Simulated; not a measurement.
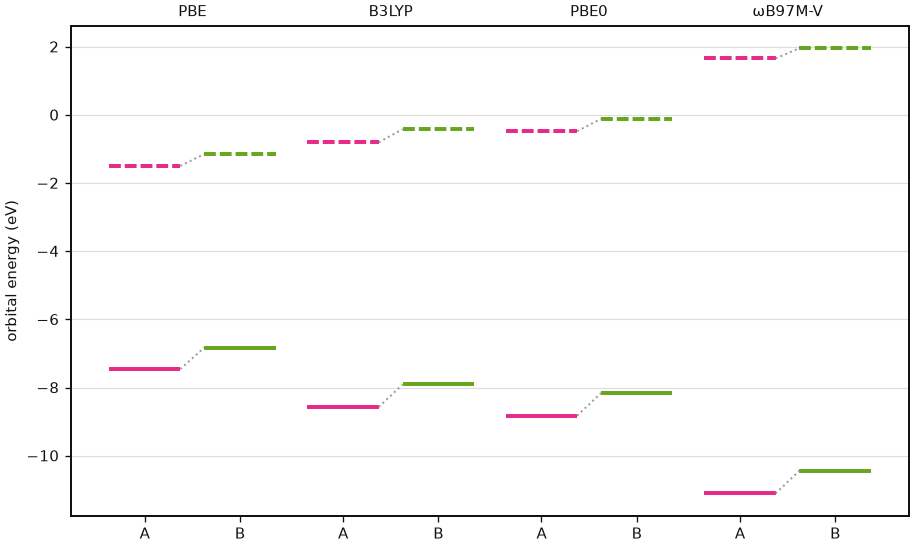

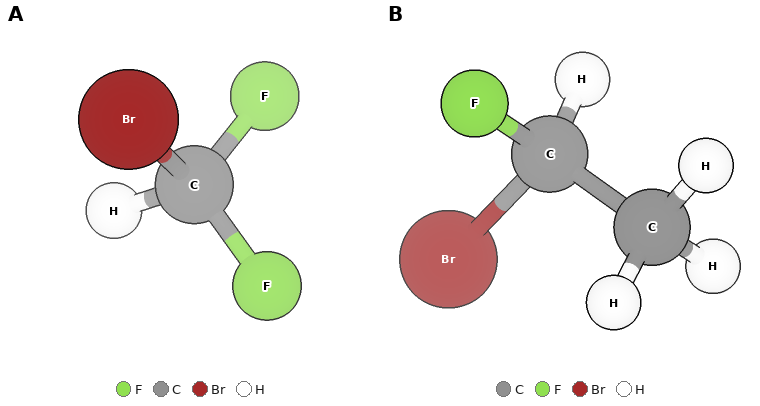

One change: A, CHBrF₂ (SMILES FC(F)Br), becomes B, C₂H₄BrF (SMILES C[C@H](F)Br). F on C is replaced by CH₃. HOMO (solid) and LUMO (dashed) computed in def2-TZVPP at PBE0-D4/def2-TZVP geometries, both minima by their frequencies, gas phase. Empty levels above zero depend strongly on the basis.

### What does the change do to HOMO and LUMO?

PBE: the HOMO rises by 0.63 eV, the LUMO rises by 0.35 eV, and the separation goes from 5.96 to 5.68 eV. B3LYP: the HOMO rises by 0.66 eV, the LUMO rises by 0.38 eV, and the separation goes from 7.77 to 7.49 eV. PBE0: the HOMO rises by 0.67 eV, the LUMO rises by 0.36 eV, and the separation goes from 8.35 to 8.04 eV. ωB97M-V: the HOMO rises by 0.67 eV, the LUMO rises by 0.30 eV, and the separation goes from 12.77 to 12.40 eV.

### Do the functionals agree on the effect?

They agree on the direction for both levels; the HOMO shift lies between 0.63 and 0.67 eV and the LUMO shift between 0.30 and 0.38 eV, while the separations themselves differ by up to 6.8 eV between functionals.
